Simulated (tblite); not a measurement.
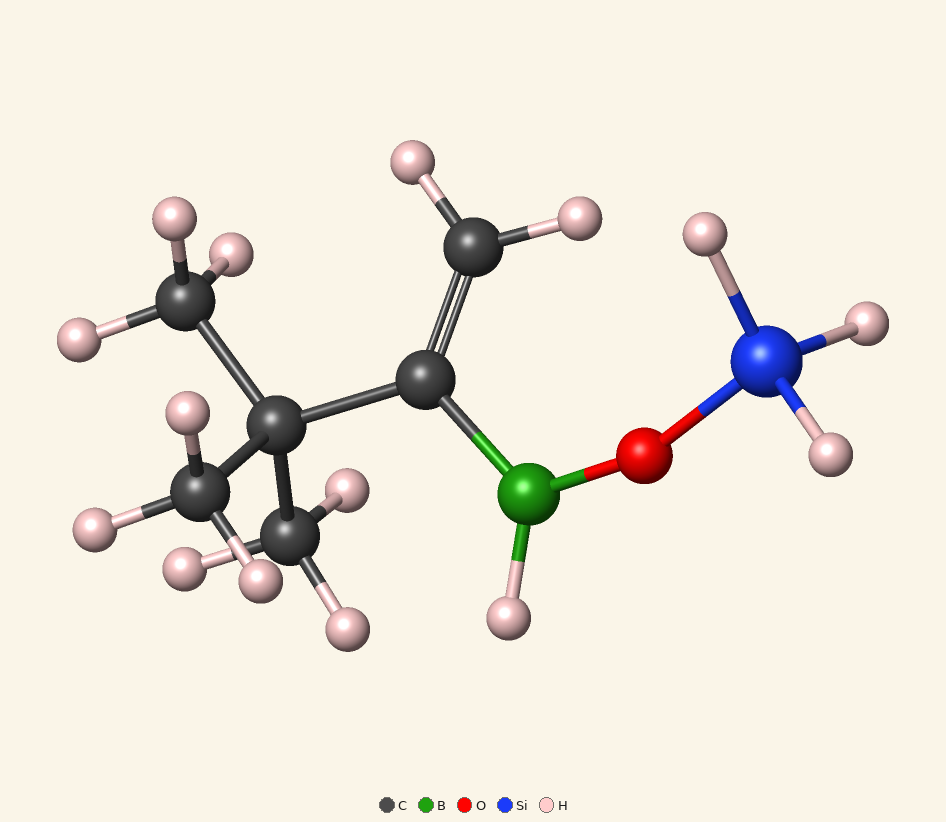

The picture comes from a calculation with tblite.

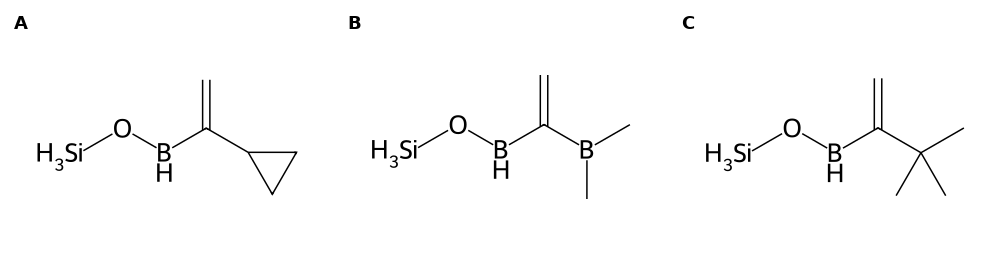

Which structural formula matches the 3D model?

C, `C=C(BO[SiH3])C(C)(C)C`.

Timing: 3 timed runs behind this (inputs of 19 to 24 atoms) needed 1.2 to 2 s of wall time each, on one thread of Arm Neoverse N1. The hosts were shared with other jobs.
